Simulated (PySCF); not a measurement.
# CAM-B3LYP/6-31G(d,p) (spherical functions) run of AlGeH4F (SMILES [F][GeH2][AlH2])

What is the vertical ionisation energy of AlGeH4F at CAM-B3LYP/6-31G** (spherical functions)? 

The results are computed with PySCF 2.14.0.

## (1) The structure to begin with

AlGeH4F has 7 atoms, charge 0, and is taken as a singlet. As SMILES, `[F][GeH2][AlH2]`. Geometry: relaxed at PBE0-D4/def2-TZVP.

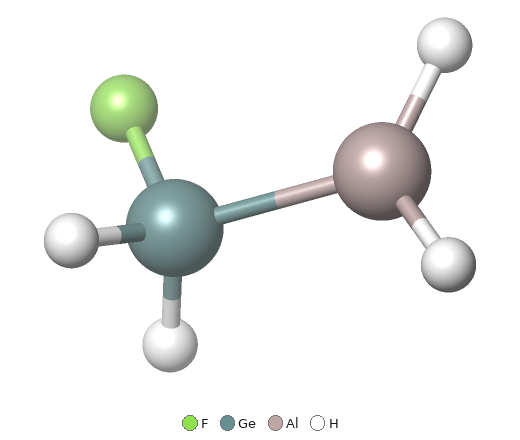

Viewed from a chosen angle; fluorine green, germanium teal, aluminium light grey, hydrogen white.

## (2) A single-point energy at CAM-B3LYP/6-31G(d,p) (spherical functions)

Input file calc.py:

```python
from pyscf import gto, dft

molecule = gto.M(
    atom='''
F       -2.229200       0.085200       0.223500
Ge      -0.744100      -0.302600      -0.633200
Al       1.179800       0.371100       0.802700
H       -0.856100      -1.814100      -0.935500
H       -0.868400       0.445700      -1.979900
H        2.647700       0.124500       0.252800
H        0.931500       1.022100       2.223800
''',
    max_memory=1860,
    verbose=3,
    spin=0,
    basis='6-31g**',
)

myscf = dft.RKS(molecule)
myscf.xc = 'cam-b3lyp'
myscf.conv_tol = 1e-10
myscf.grids.level = 4
myscf.kernel()
if not myscf.converged:
    myscf = myscf.newton().run(myscf.mo_coeff, myscf.mo_occ)

e_final = myscf.e_tot
print('Final energy', e_final)
```

Command:

```bash
OMP_NUM_THREADS=1 python calc.py
```

Output:

```text
converged SCF energy = -2421.47927366141
Final energy -2421.4792736614104
```

Wall time 26 s (1 thread of Arm Neoverse V1, shared host); peak memory 0.43 GiB.

## (3) The doublet cation, same level

Input file input.py:

```python
from pyscf import gto, dft

mol = gto.M(
    atom='''
F       -2.229200       0.085200       0.223500
Ge      -0.744100      -0.302600      -0.633200
Al       1.179800       0.371100       0.802700
H       -0.856100      -1.814100      -0.935500
H       -0.868400       0.445700      -1.979900
H        2.647700       0.124500       0.252800
H        0.931500       1.022100       2.223800
''',
    max_memory=1860,
    verbose=3,
    basis='6-31g**',
    spin=1,
    charge=1,
)

mf = dft.UKS(mol, xc='cam-b3lyp')
mf.conv_tol = 1e-10
mf.grids.level = 4
mf.kernel()
if not mf.converged:
    mf = mf.newton().run(mf.mo_coeff, mf.mo_occ)

e_final = mf.e_tot
print('Final energy', e_final)
```

Command:

```bash
OMP_NUM_THREADS=1 python input.py
```

Output:

```text
converged SCF energy = -2421.11637493704  <S^2> = 0.75680024  2S+1 = 2.0067887
Final energy -2421.1163749370367
```

Run time: 49 s. Hardware: 1 thread of Arm Neoverse V1, shared host; peak memory 0.44 GiB.

## (4) Results

At CAM-B3LYP/6-31G** (spherical functions):

```
                                          quantity           value
                     singlet AlGeH4F: total energy  -2421.47927 Eh
                    singlet AlGeH4F: dipole moment          2.44 D
                      singlet AlGeH4F: HOMO energy        -8.85 eV
                      singlet AlGeH4F: LUMO energy        -1.31 eV
                    singlet AlGeH4F: HOMO–LUMO gap         7.54 eV
                      doublet cation: total energy  -2421.11637 Eh
doublet cation: HOMO energy (highest over α and β)       -15.67 eV
 doublet cation: LUMO energy (lowest over α and β)       -10.90 eV
                              doublet cation: ⟨S²⟩           0.757
vertical ionisation energy (to the doublet cation)        9.875 eV
```

The vertical ionisation energy comes to 9.87 eV (953 kJ/mol). −ε(HOMO) before ionisation, 8.85 eV, is 1.03 eV below this ionisation energy.
